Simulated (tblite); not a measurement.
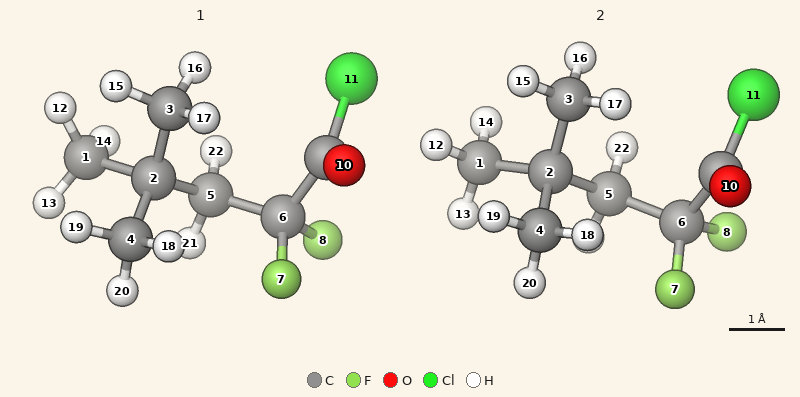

Two geometries of C₇H₁₁ClF₂O, drawn at one scale. One is the start of a relaxation, the other its converged end. A ball-and-stick model, seen face on.

Method: tblite 0.8.0, GFN2-xTB geometry optimisation, gas phase. 

Which one is relaxed?

Structure 2 is the relaxed one. The energy falls by 22.3 kcal/mol in 144 geometry steps. The largest move after the best rigid fit is that of an H atom, 0.83 Å. Largest moves by element: H 0.83 Å, O 0.54 Å, Cl 0.54 Å, C 0.44 Å, F 0.40 Å. Among the contacts that change: C–C 1.486 → 1.542 Å, C–O 1.232 → 1.183 Å, C–F 1.415 → 1.368 Å, C–H 1.137 → 1.094 Å. Bond angles that change, for instance: C–C–Cl 121.9° → 111.1°, C–C–O 117.4° → 126.3°, C–C–C 103.1° → 108.5°. Groups turn about C–C by about 35°. Cost: 1.4 s on 1 thread of Intel(R) Xeon(R) 6975P-C, with other jobs on the host.
